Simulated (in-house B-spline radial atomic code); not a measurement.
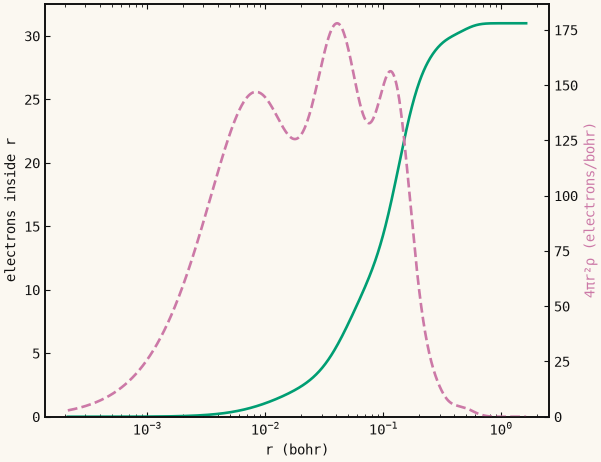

Pu⁶³⁺ (Z = 94, 31 electrons); electrons: [Ar] 3d10 4s2 5s1. Theory: Dirac-Hartree-Fock, average of configuration, Fermi nucleus, basis-set limit (computed with an in-house B-spline radial code).

```
Z = 94
electrons = 31.0
configuration = [Ar] 3d10 4s2 5s1
hamiltonian = dirac
method = hf
spin_polarised = False
nucleus = fermi
rms_radius = 5.8948
mass_number = 244
atomic_mass = 244.064204401
speed_of_light = 137.035999084
```

The plot shows the number of electrons inside radius r (solid) and the radial density 4πr²ρ (dashed).

**Describe it and give its main numbers.**

The count levels off at 31 electrons. Half of them lie within 0.107 bohr, 90 % within 0.237 bohr and 99 % within 0.544 bohr. The radial density has minima at 0.018 and 0.076 bohr, where the count stands at 2.1 and 11.0; these part the shells that the density resolves.

Time and hardware: the calculation behind this took 0.42 s of wall time on one thread (processor not recorded).
